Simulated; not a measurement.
**MgCdS$_{4}$: geometry relaxation (part 1 of 2)**

- system: MgCdS$_{4}$ (12 atoms in the cell)
- method: DFT PBE, scalar-relativistic, plane waves, PAW

The structure was made by a generator, so it may or may not be a known phase. The run did not end well. Figures and captions count atoms from 1; the log counts them from 0 in places.

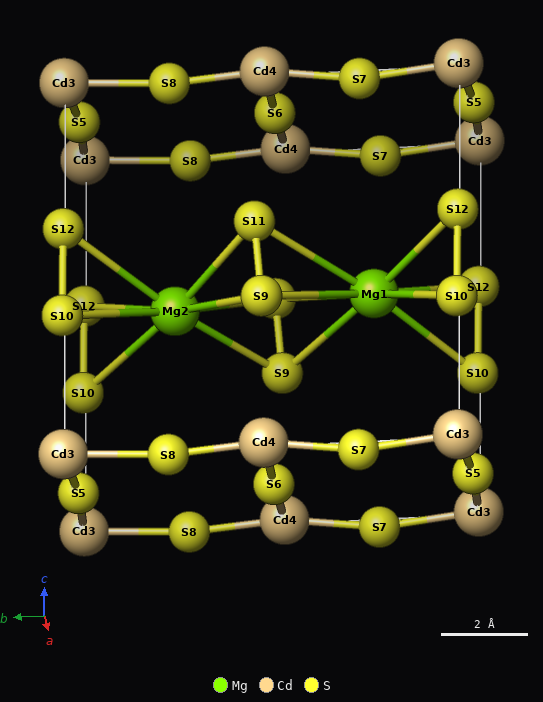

**Figure 1.** The input geometry (ball-and-stick view of the cell of the calculation, seen at an oblique angle; atoms are numbered from 1 in the order of the input). An atom can appear more than once, as a periodic image.

**Input file**
```yaml
crystal:
  lattice:
    - [4.6734847728, -0.0579524214, 0.0498125774]
    - [-0.1159048427, 9.3003137529, -0.0948447283]
    - [0.1025927649, -0.0976699402, 9.5632438625]
  atoms:
    - { symbol: Mg, position: [0.509906229, 0.2439426149, 0.5061609765] }
    - { symbol: Mg, position: [0.4942471037, 0.7473664123, 0.4818915366] }
    - { symbol: Cd, position: [0.0104740198, 0.0036339301, 1.0097814945] }
    - { symbol: Cd, position: [0.0012139026, 0.4952314285, 1.0120713673] }
    - { symbol: S, position: [0.4975702459, -0.0090540659, 0.0052768889] }
    - { symbol: S, position: [0.5101303554, 0.4963140613, 0.0059470302] }
    - { symbol: S, position: [0.013580856, 0.2552422432, 0.9825942343] }
    - { symbol: S, position: [-0.0015421296, 0.7365815117, -0.0082131871] }
    - { symbol: S, position: [0.9863211789, 0.5010182865, 0.4045292579] }
    - { symbol: S, position: [0.9804399845, 1.0055101567, 0.3770455766] }
    - { symbol: S, position: [0.9946156971, 0.5195985836, 0.6079801775] }
    - { symbol: S, position: [0.0030425567, 1.0046148372, 0.6149346468] }
basis:
  ecutwfc: 420
kpoints:
  mp_grid: { grid: [6, 4, 2] }
hamiltonian:
  xc: pbe
scf:
  occupations: { method: gaussian, width: 0.2 }
  lower_state_search: "off"
output:
  forces: true
  stress: true
  eigenvalues: true
relax:
  adjacent_minimum: "off"
  f_tol: 0.025
  max_steps: 60
  cell: { stress_tol: 0.25 }
```

Machine: 1 thread of Intel Xeon @ 2.50GHz (Skylake/Cascade Lake), 189 GiB of memory available, shared host.

Launched with:
```bash
dft run input.yaml --threads 1 --pin off --max-ram 2560MiB --backend cpu --events-out ev --progress --plain --runs-dir out
```

**Log**
```
Engine: dft, x86_64-unknown-linux-gnu
Pseudopotentials: kind: paw
Pseudopotential: Mg, paw, valence charge 10, recommended cutoff 420 eV (normal), Mg.paw
Pseudopotential: Cd, paw, valence charge 20, recommended cutoff 420 eV (normal), Cd.paw
Pseudopotential: S, paw, valence charge 6, recommended cutoff 420 eV (normal), S.paw
Functional definition: PBE
  parameter kappa = 0.804
  parameter beta = 0.06672455060314922
  exchange = pbe_x(kappa = kappa, mu = beta*pi^2/3)
  correlation = pbe_c(beta = beta)
Crystal: 12 atoms, lattice volume = 415.511 Å³
Basis set: ecut = 420 eV, 8107 PW (Γ), exchange–correlation on 64×128×128 points (8 copies of the dense FFT grid, shifted against one another)
Bands: 66, of which v1, the nominal top of the filled ones, is band 54 counted from 1 (53 counted from 0)
Symmetry: 1 space group operations
Space group: P1 (ITA 1), of the structure as read, at distance tolerance 7.5e-5 Å
k-points: 28 of 48 (time reversal used)
Non-local potential: Mg, projectors of the file, l = 0: 3, l = 1: 2, l = 2: 1
Non-local potential: Cd, projectors of the file, l = 0: 3, l = 1: 2, l = 2: 2, l = 3: 1
Non-local potential: S, projectors of the file, l = 0: 2, l = 1: 2, l = 2: 2
PAW form: soft (Blöchl's): semilocal exchange-correlation on the pseudo side does not see the compensation charge
PAW one-centre angular grid: Mg, 110 points (default); XC on 64 Gauss nodes
PAW one-centre angular grid: Cd, 590 points (default); XC on 64 Gauss nodes
PAW one-centre angular grid: S, 110 points (default); XC on 64 Gauss nodes
Initial density: superposition of atomic densities (neutral atoms: chi_scale 0, normalization atom), corrected by the library's trained network
Initial wavefunctions: pseudopotential atomic-orbital guess
Functional: x = pbe(κ = 0.804, μ = 0.2195149727645171), c = pbe(β = 0.06672455060314922)
SCF iter   1: F=—  HF=-27566.201841 eV  |F-HF|=—  |Δ(HF+E_count)|=         —  Δρ=7.98e-3  dr2=2.17e0  ethr=1.77e-3  ⟨swp⟩=7.2  Hψ=7812  notcnv=0
preconditioner: auto → LDOS  [metal: Δε(μ)=0.008 eV  Ē_g=8.639 eV  σ=0.200 eV  W_gap=0.02  n_scr=78 (ndim 8)  ℏωp=15.9 eV  f_vac=0.155  D(μ)=14.40/eV (n_scr^D=110)  β→1.0]
SCF iter   2: F=—  HF=-27566.081410 eV  |F-HF|=—  |Δ(HF+E_count)|=   1.20e-1  Δρ=2.73e-3  dr2=4.89e-2  ethr=1.77e-3  ⟨swp⟩=2.0  Hψ=2204  notcnv=0  defer=80
SCF iter   3: F=—  HF=-27566.080668 eV  |F-HF|=—  |Δ(HF+E_count)|=   7.42e-4  Δρ=1.97e-3  dr2=3.05e-2  ethr=4.53e-5  ⟨swp⟩=2.1  Hψ=2843  notcnv=0  defer=80
SCF iter   4: F=—  HF=-27566.074492 eV  |F-HF|=—  |Δ(HF+E_count)|=   6.18e-3  Δρ=7.73e-4  dr2=5.23e-3  ethr=2.83e-5  ⟨swp⟩=2.0  Hψ=2633  notcnv=0  defer=80
SCF iter   5: F=—  HF=-27566.073747 eV  |F-HF|=—  |Δ(HF+E_count)|=   7.44e-4  Δρ=2.93e-4  dr2=9.32e-4  ethr=4.84e-6  ⟨swp⟩=2.0  Hψ=2631  notcnv=0  defer=80
SCF iter   6: F=—  HF=-27566.073641 eV  |F-HF|=—  |Δ(HF+E_count)|=   1.06e-4  Δρ=1.47e-4  dr2=2.92e-4  ethr=8.63e-7  ⟨swp⟩=2.0  Hψ=2515  notcnv=0  defer=80
SCF iter   7: F=—  HF=-27566.073612 eV  |F-HF|=—  |Δ(HF+E_count)|=   2.93e-5  Δρ=1.01e-4  dr2=1.25e-4  ethr=2.71e-7  ⟨swp⟩=1.7  Hψ=1909  notcnv=0  defer=80
SCF iter   8: F=—  HF=-27566.073572 eV  |F-HF|=—  |Δ(HF+E_count)|=   3.94e-5  Δρ=4.26e-5  dr2=2.45e-5  ethr=1.16e-7  ⟨swp⟩=2.0  Hψ=2237  notcnv=0  defer=80
SCF iter   9: F=—  HF=-27566.073758 eV  |F-HF|=—  |Δ(HF+E_count)|=   1.85e-4  Δρ=2.29e-5  dr2=4.95e-6  ethr=2.27e-8  ⟨swp⟩=2.0  Hψ=2725  notcnv=0  defer=80
SCF iter  10: F=—  HF=-27566.073757 eV  |F-HF|=—  |Δ(HF+E_count)|=   5.07e-7  Δρ=8.41e-6  dr2=7.66e-7  ethr=4.59e-9  ⟨swp⟩=2.0  Hψ=2633  notcnv=0  defer=80
SCF iter  11: F=—  HF=-27566.073757 eV  |F-HF|=—  |Δ(HF+E_count)|=   7.45e-8  Δρ=3.33e-6  dr2=1.44e-7  ethr=7.09e-10  ⟨swp⟩=2.4  Hψ=2810  notcnv=0  defer=80
SCF iter  12: F=-27566.073757 eV  HF=-27566.073757 eV  |F-HF|=3.41e-8  |Δ(HF+E_count)|=   1.81e-9  Δρ=1.92e-6  dr2=4.26e-8  ethr=9.26e-11  ⟨swp⟩=10.6  Hψ=7046  notcnv=0
SCF 1 converged in 12 iterations: F = -27566.073757 eV  dr2 = 4.26e-8
  greatest PAW one-centre occupation: 1.000 electrons in one spin orbital (limit 2), on the Cd atom at site 3 (counted from 0), in its partial waves of l = 0
relax step   1: F+E_penalty+E_count = -27566.07375725 eV  Δ(F+E_penalty+E_count) = +0.000e0 eV  max|allowed force component| = 2.622e0 eV/Å  Δτ_max = 0.0000 Å  P = +0.303 GPa  Ω = 415.511 Å³  (12 SCF iters, dr2 threshold 1.00e-7 eV, accepted)
Crystal: 12 atoms, lattice volume = 408.142 Å³
Basis set: ecut = 420 eV, 7983 PW (Γ), exchange–correlation on 64×128×128 points (8 copies of the dense FFT grid, shifted against one another)
Initial density: handed on by an earlier stage of this run
Initial wavefunctions: those handed on with the density
iter 1 solved again at ethr=5.10e-4 eV; its pass at ethr=3.10e-3 eV (dr2=5.51e-1 eV) is discarded
SCF iter   1: F=—  HF=-27567.569542 eV  |F-HF|=—  |Δ(HF+E_count)|=         —  Δρ=1.05e-2  dr2=5.53e-1  ethr=5.10e-4  ⟨swp⟩=1.0  Hψ=8588  notcnv=0
preconditioner: auto → LDOS  [metal: Δε(μ)=0.025 eV  Ē_g=8.557 eV  σ=0.200 eV  W_gap=0.07  n_scr=78 (ndim 8)  ℏωp=16.0 eV  f_vac=0.152  D(μ)=8.80/eV (n_scr^D=54)  β→1.0]
SCF iter   2: F=—  HF=-27567.529549 eV  |F-HF|=—  |Δ(HF+E_count)|=   4.00e-2  Δρ=3.81e-3  dr2=9.82e-2  ethr=5.10e-4  ⟨swp⟩=2.0  Hψ=2927  notcnv=0
SCF iter   3: F=—  HF=-27567.516236 eV  |F-HF|=—  |Δ(HF+E_count)|=   1.33e-2  Δρ=2.07e-3  dr2=3.14e-2  ethr=9.10e-5  ⟨swp⟩=2.0  Hψ=3170  notcnv=0
SCF iter   4: F=—  HF=-27567.509908 eV  |F-HF|=—  |Δ(HF+E_count)|=   6.33e-3  Δρ=7.88e-4  dr2=3.58e-3  ethr=2.91e-5  ⟨swp⟩=2.0  Hψ=2767  notcnv=0
SCF iter   5: F=—  HF=-27567.509335 eV  |F-HF|=—  |Δ(HF+E_count)|=   5.73e-4  Δρ=2.26e-4  dr2=4.11e-4  ethr=3.32e-6  ⟨swp⟩=2.0  Hψ=2510  notcnv=0
SCF iter   6: F=—  HF=-27567.509741 eV  |F-HF|=—  |Δ(HF+E_count)|=   4.06e-4  Δρ=7.04e-5  dr2=5.02e-5  ethr=3.80e-7  ⟨swp⟩=2.0  Hψ=2733  notcnv=0
SCF iter   7: F=—  HF=-27567.509742 eV  |F-HF|=—  |Δ(HF+E_count)|=   1.19e-6  Δρ=3.79e-5  dr2=1.59e-5  ethr=4.64e-8  ⟨swp⟩=2.0  Hψ=2680  notcnv=0
SCF iter   8: F=—  HF=-27567.509740 eV  |F-HF|=—  |Δ(HF+E_count)|=   1.67e-6  Δρ=2.23e-5  dr2=6.27e-6  ethr=1.47e-8  ⟨swp⟩=2.6  Hψ=2722  notcnv=0
SCF iter   9: F=—  HF=-27567.509739 eV  |F-HF|=—  |Δ(HF+E_count)|=   9.03e-7  Δρ=1.12e-5  dr2=1.22e-6  ethr=5.80e-9  ⟨swp⟩=2.0  Hψ=2056  notcnv=0
SCF iter  10: F=-27567.509739 eV  HF=-27567.509739 eV  |F-HF|=8.12e-8  |Δ(HF+E_count)|=   1.85e-7  Δρ=3.74e-6  dr2=1.37e-7  ethr=1.11e-9  ⟨swp⟩=7.5  Hψ=6402  notcnv=0
SCF 2 converged in 10 iterations: F = -27567.509739 eV  dr2 = 1.37e-7
relax step   2: F+E_penalty+E_count = -27567.50973908 eV  Δ(F+E_penalty+E_count) = -1.436e0 eV  max|allowed force component| = 1.446e0 eV/Å  Δτ_max = 0.1978 Å  P = -0.524 GPa  Ω = 408.142 Å³  energy of the carried Pulay correction = +4.804e-4 eV  (10 SCF iters, dr2 threshold 1.20e-6 eV, accepted)
Crystal: 12 atoms, lattice volume = 402.763 Å³
Basis set: ecut = 420 eV, 7859 PW (Γ), exchange–correlation on 64×128×128 points (8 copies of the dense FFT grid, shifted against one another)
iter 1 solved again at ethr=5.29e-4 eV; its pass at ethr=3.10e-3 eV (dr2=5.71e-1 eV) is discarded
SCF iter   1: F=—  HF=-27569.528178 eV  |F-HF|=—  |Δ(HF+E_count)|=         —  Δρ=1.05e-2  dr2=5.76e-1  ethr=5.29e-4  ⟨swp⟩=1.0  Hψ=8519  notcnv=0
preconditioner: auto → LDOS  [metal: Δε(μ)=0.030 eV  Ē_g=8.656 eV  σ=0.200 eV  W_gap=0.08  n_scr=78 (ndim 8)  ℏωp=16.1 eV  f_vac=0.164  D(μ)=5.94/eV (n_scr^D=32)  β→1.0]
SCF iter   2: F=—  HF=-27569.486099 eV  |F-HF|=—  |Δ(HF+E_count)|=   4.21e-2  Δρ=4.18e-3  dr2=1.50e-1  ethr=5.29e-4  ⟨swp⟩=2.2  Hψ=3085  notcnv=0
SCF iter   3: F=—  HF=-27569.455904 eV  |F-HF|=—  |Δ(HF+E_count)|=   3.02e-2  Δρ=1.90e-3  dr2=3.87e-2  ethr=1.39e-4  ⟨swp⟩=2.0  Hψ=3214  notcnv=0  defer=59
SCF iter   4: F=—  HF=-27569.448056 eV  |F-HF|=—  |Δ(HF+E_count)|=   7.85e-3  Δρ=5.69e-4  dr2=3.00e-3  ethr=3.58e-5  ⟨swp⟩=2.3  Hψ=2618  notcnv=0  defer=59
SCF iter   5: F=—  HF=-27569.447572 eV  |F-HF|=—  |Δ(HF+E_count)|=   4.84e-4  Δρ=1.83e-4  dr2=3.86e-4  ethr=2.78e-6  ⟨swp⟩=2.1  Hψ=2651  notcnv=0  defer=59
SCF iter   6: F=—  HF=-27569.447740 eV  |F-HF|=—  |Δ(HF+E_count)|=   1.68e-4  Δρ=5.89e-5  dr2=2.61e-5  ethr=3.58e-7  ⟨swp⟩=2.0  Hψ=2441  notcnv=0  defer=57
SCF iter   7: F=—  HF=-27569.447742 eV  |F-HF|=—  |Δ(HF+E_count)|=   2.70e-6  Δρ=3.08e-5  dr2=8.52e-6  ethr=2.41e-8  ⟨swp⟩=2.0  Hψ=2241  notcnv=0  defer=57
SCF iter   8: F=—  HF=-27569.447742 eV  |F-HF|=—  |Δ(HF+E_count)|=   3.40e-7  Δρ=1.92e-5  dr2=3.65e-6  ethr=7.89e-9  ⟨swp⟩=2.0  Hψ=2239  notcnv=0  defer=57
SCF iter   9: F=—  HF=-27569.447741 eV  |F-HF|=—  |Δ(HF+E_count)|=   4.83e-7  Δρ=1.22e-5  dr2=1.37e-6  ethr=3.38e-9  ⟨swp⟩=2.0  Hψ=2235  notcnv=0  defer=54
SCF iter  10: F=-27569.447741 eV  HF=-27569.447741 eV  |F-HF|=2.44e-7  |Δ(HF+E_count)|=   2.52e-7  Δρ=5.51e-6  dr2=3.15e-7  ethr=1.11e-9  ⟨swp⟩=9.1  Hψ=6728  notcnv=0
SCF 3 converged in 10 iterations: F = -27569.447741 eV  dr2 = 3.15e-7
relax step   3: F+E_penalty+E_count = -27569.44774099 eV  Δ(F+E_penalty+E_count) = -1.938e0 eV  max|allowed force component| = 1.354e0 eV/Å  Δτ_max = 0.1950 Å  P = -1.073 GPa  Ω = 402.763 Å³  energy of the carried Pulay correction = +8.365e-4 eV  (10 SCF iters, dr2 threshold 1.20e-6 eV, accepted)
Crystal: 12 atoms, lattice volume = 395.312 Å³
Basis set: ecut = 420 eV, 7713 PW (Γ), exchange–correlation on 64×128×128 points (8 copies of the dense FFT grid, shifted against one another)
iter 1 solved again at ethr=4.62e-4 eV; its pass at ethr=3.10e-3 eV (dr2=4.99e-1 eV) is discarded
SCF iter   1: F=—  HF=-27571.386071 eV  |F-HF|=—  |Δ(HF+E_count)|=         —  Δρ=1.05e-2  dr2=5.04e-1  ethr=4.62e-4  ⟨swp⟩=1.0  Hψ=8475  notcnv=0
preconditioner: auto → LDOS  [metal: Δε(μ)=0.056 eV  Ē_g=8.842 eV  σ=0.200 eV  W_gap=0.16  n_scr=76 (ndim 8)  ℏωp=16.3 eV  f_vac=0.182  D(μ)=5.59/eV (n_scr^D=30)  β→1.0]
SCF iter   2: F=—  HF=-27571.341383 eV  |F-HF|=—  |Δ(HF+E_count)|=   4.47e-2  Δρ=3.95e-3  dr2=1.30e-1  ethr=4.62e-4  ⟨swp⟩=2.4  Hψ=3243  notcnv=0  defer=2
SCF iter   3: F=—  HF=-27571.314443 eV  |F-HF|=—  |Δ(HF+E_count)|=   2.69e-2  Δρ=1.70e-3  dr2=2.78e-2  ethr=1.21e-4  ⟨swp⟩=2.0  Hψ=2953  notcnv=0  defer=2
SCF iter   4: F=—  HF=-27571.308352 eV  |F-HF|=—  |Δ(HF+E_count)|=   6.09e-3  Δρ=4.29e-4  dr2=1.69e-3  ethr=2.58e-5  ⟨swp⟩=2.1  Hψ=2747  notcnv=0  defer=2
SCF iter   5: F=—  HF=-27571.308207 eV  |F-HF|=—  |Δ(HF+E_count)|=   1.45e-4  Δρ=2.09e-4  dr2=5.42e-4  ethr=1.57e-6  ⟨swp⟩=2.0  Hψ=2739  notcnv=0  defer=2
SCF iter   6: F=—  HF=-27571.308502 eV  |F-HF|=—  |Δ(HF+E_count)|=   2.95e-4  Δρ=5.80e-5  dr2=2.39e-5  ethr=5.02e-7  ⟨swp⟩=2.0  Hψ=2562  notcnv=0  defer=8
SCF iter   7: F=—  HF=-27571.308502 eV  |F-HF|=—  |Δ(HF+E_count)|=   3.88e-8  Δρ=2.31e-5  dr2=3.86e-6  ethr=2.21e-8  ⟨swp⟩=2.0  Hψ=2723  notcnv=0  defer=8
SCF iter   8: F=-27571.308502 eV  HF=-27571.308502 eV  |F-HF|=2.63e-7  |Δ(HF+E_count)|=   1.31e-7  Δρ=8.18e-6  dr2=4.99e-7  ethr=1.11e-9  ⟨swp⟩=9.6  Hψ=7953  notcnv=0
SCF 4 converged in 8 iterations: F = -27571.308502 eV  dr2 = 4.99e-7
relax step   4: F+E_penalty+E_count = -27571.30850156 eV  Δ(F+E_penalty+E_count) = -1.861e0 eV  max|allowed force component| = 9.269e-1 eV/Å  Δτ_max = 0.1948 Å  P = -1.180 GPa  Ω = 395.312 Å³  energy of the carried Pulay correction = +1.338e-3 eV  (8 SCF iters, dr2 threshold 1.20e-6 eV, accepted)
Crystal: 12 atoms, lattice volume = 380.679 Å³
Basis set: ecut = 420 eV, 7427 PW (Γ), exchange–correlation on 64×128×128 points (8 copies of the dense FFT grid, shifted against one another)
iter 1 solved again at ethr=6.90e-4 eV; its pass at ethr=3.10e-3 eV (dr2=7.45e-1 eV) is discarded
SCF iter   1: F=—  HF=-27573.113881 eV  |F-HF|=—  |Δ(HF+E_count)|=         —  Δρ=1.23e-2  dr2=7.51e-1  ethr=6.90e-4  ⟨swp⟩=1.0  Hψ=9696  notcnv=0
preconditioner: auto → LDOS  [metal: Δε(μ)=0.076 eV  Ē_g=9.005 eV  σ=0.200 eV  W_gap=0.21  n_scr=72 (ndim 8)  ℏωp=16.6 eV  f_vac=0.185  D(μ)=4.29/eV (n_scr^D=14)  β→1.0]
SCF iter   2: F=—  HF=-27573.168735 eV  |F-HF|=—  |Δ(HF+E_count)|=   5.49e-2  Δρ=1.10e-2  dr2=2.07e0  ethr=6.90e-4  ⟨swp⟩=2.9  Hψ=4464  notcnv=0  defer=29  recentre
SCF iter   3: F=—  HF=-27572.968257 eV  |F-HF|=—  |Δ(HF+E_count)|=   2.00e-1  Δρ=4.02e-3  dr2=1.02e-1  ethr=6.90e-4  ⟨swp⟩=2.0  Hψ=2979  notcnv=0  defer=120
SCF iter   4: F=—  HF=-27572.954507 eV  |F-HF|=—  |Δ(HF+E_count)|=   1.37e-2  Δρ=9.13e-4  dr2=7.08e-3  ethr=9.48e-5  ⟨swp⟩=2.0  Hψ=2567  notcnv=0  defer=131
```

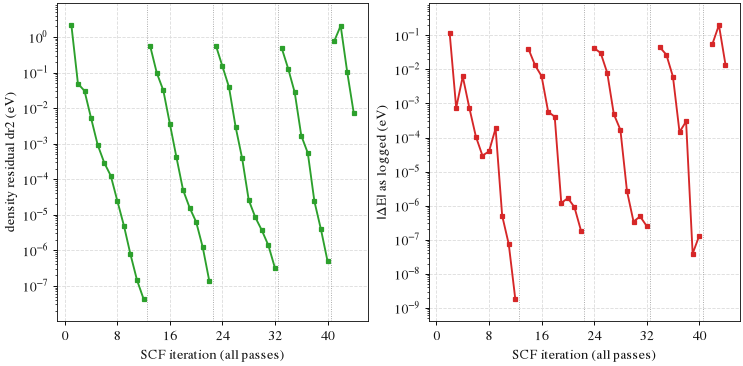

**Figure 2.** Convergence of the self-consistent field: density residual dr2 and size of the energy change against the SCF iteration. Dotted lines part the SCF passes that the log prints in full.

The PBE cell relaxation behind this (12 atoms in its input) was stopped at its time limit after 9 min of wall time on one thread of Intel Xeon at 2.5 GHz (Skylake/Cascade Lake). The machine was shared with other jobs. The program was a development build.
